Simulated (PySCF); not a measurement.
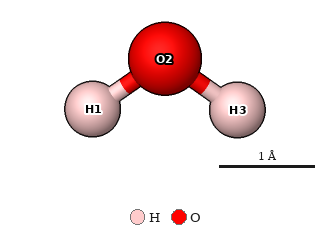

Fig. 1: The structure (ball-and-stick view, seen at a tilt; atoms are numbered from 1 in the order of the input).

## H$_{2}$O: a changed input and its effect

System: H$_{2}$O.
Method of run A: RKS PBE-D4/def2-TZVPP, density fitting (PySCF 2.14.0).

The geometry comes from this level: PBE0-D4/def2-TZVP. Text and figures count atoms from 1; the logs count them from 0 in places.

## Input file, run A
```python
import json, numpy as np
from pyscf import gto, scf, dft, mp, cc
EV, BOHR = 27.211386245988, 0.529177210903
mol = gto.M(atom="""
H 1.021380 -0.962777 0.996118
O 1.095563 -0.290948 1.677250
H 2.017651 -0.025682 1.666290
""", basis="def2-tzvpp", charge=0, spin=0, max_memory=8670, verbose=0)
def mean_field(mol, dm=None):
    mf = dft.RKS(mol, xc="pbe").density_fit()
    mf.conv_tol = 1e-9; mf.grids.level = 4
    mf.kernel(dm0=dm)
    if not mf.converged: mf = mf.newton().run(mf.mo_coeff, mf.mo_occ)
    assert mf.converged
    return mf
def d4(mol):
    from pyscf.dispersion.dftd4 import DFTD4Dispersion
    real = gto.M(atom=[(mol.atom_pure_symbol(i), mol.atom_coord(i)) for i in range(3)], unit='B', charge=mol.charge, spin=None, basis='def2-svp', verbose=0)
    r = DFTD4Dispersion(real, xc="pbe", atm=True).get_dispersion(grad=True); return r["energy"], r["gradient"]
def energy_and_gradient(mol, dm=None):
    mf = mean_field(mol, dm); e, g = d4(mol)
    return mf, (mf.e_tot + e) * EV, (mf.nuc_grad_method().kernel()[:3] + g) * EV / BOHR
out = {}
mf = mean_field(mol); e = d4(mol)[0]
out.update(energy=(mf.e_tot + e) * EV, converged=True, dispersion=e * EV)
out['s2'] = mf.spin_square()[0]; out['nelec'] = mol.nelec
print(f"Total energy {out['energy']:.6f} eV, <S^2> {out['s2']:.4f}")
json.dump(out, open("out.json", "w"), default=float)
```

Command:
```bash
OMP_NUM_THREADS=4 python run.py
```

Hardware: 4 threads of Intel Xeon @ 2.50GHz, 180 GiB of memory available, shared host.

## Output (run A)
```
Total energy -2078.417130 eV, <S^2> 0.0000
```

For run B the input was changed thus:
```diff
-    mf = dft.RKS(mol, xc="pbe").density_fit()
+    mf = dft.RKS(mol, xc="pbe0").density_fit()
-    r = DFTD4Dispersion(real, xc="pbe", atm=True).get_dispersion(grad=True); return r["energy"], r["gradient"]
+    r = DFTD4Dispersion(real, xc="pbe0", atm=True).get_dispersion(grad=True); return r["energy"], r["gradient"]
```

Predict how the results change.

The total energies belong to different models, so their difference says nothing on which is more stable or more accurate. The functional changes from PBE to PBE0.

## Output (run B)
```
Total energy -2078.432899 eV, <S^2> 0.0000
```

## The two runs side by side

```csv
quantity,run A,run B
outcome,converged,converged
total energy (hartree),−76.380421,−76.381000
basis functions,59,59
wall time (shared host),3.2 s,2.6 s
```
